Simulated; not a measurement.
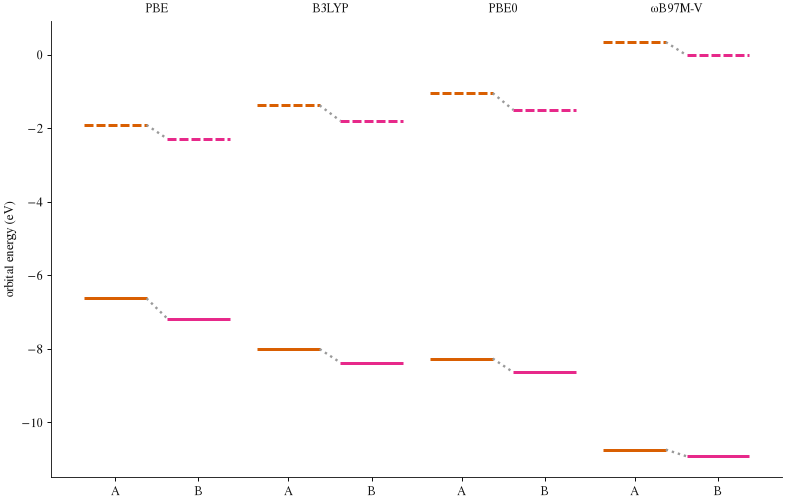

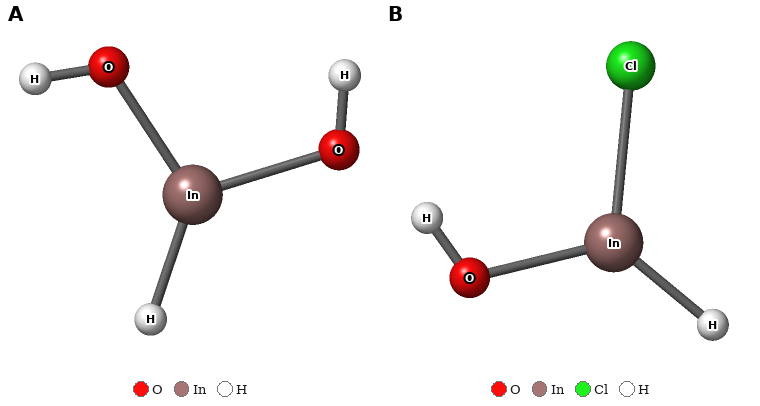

One change: A, InH₃O₂ (SMILES [OH][InH][OH]), becomes B, InH₂OCl (SMILES [OH][InH][Cl]). OH on In is replaced by Cl. HOMO (solid) and LUMO (dashed) computed in def2-TZVPP at PBE0-D4/def2-TZVP geometries, both minima by their frequencies, gas phase. Empty levels above zero depend strongly on the basis.

### What does the change do to HOMO and LUMO?

PBE: the HOMO falls by 0.55 eV, the LUMO falls by 0.38 eV, and the separation goes from 4.72 to 4.89 eV. B3LYP: the HOMO falls by 0.37 eV, the LUMO falls by 0.42 eV, and the separation goes from 6.62 to 6.57 eV. PBE0: the HOMO falls by 0.38 eV, the LUMO falls by 0.46 eV, and the separation goes from 7.22 to 7.13 eV. ωB97M-V: the HOMO falls by 0.18 eV, the LUMO falls by 0.35 eV, and the separation goes from 11.08 to 10.91 eV.

### Do the functionals agree on the effect?

They agree on the direction for both levels; the HOMO shift lies between −0.55 and −0.18 eV and the LUMO shift between −0.46 and −0.35 eV, while the separations themselves differ by up to 6.4 eV between functionals.

Note: core potentials past krypton; spin-orbit coupling is left out, and with In it can shift these values.
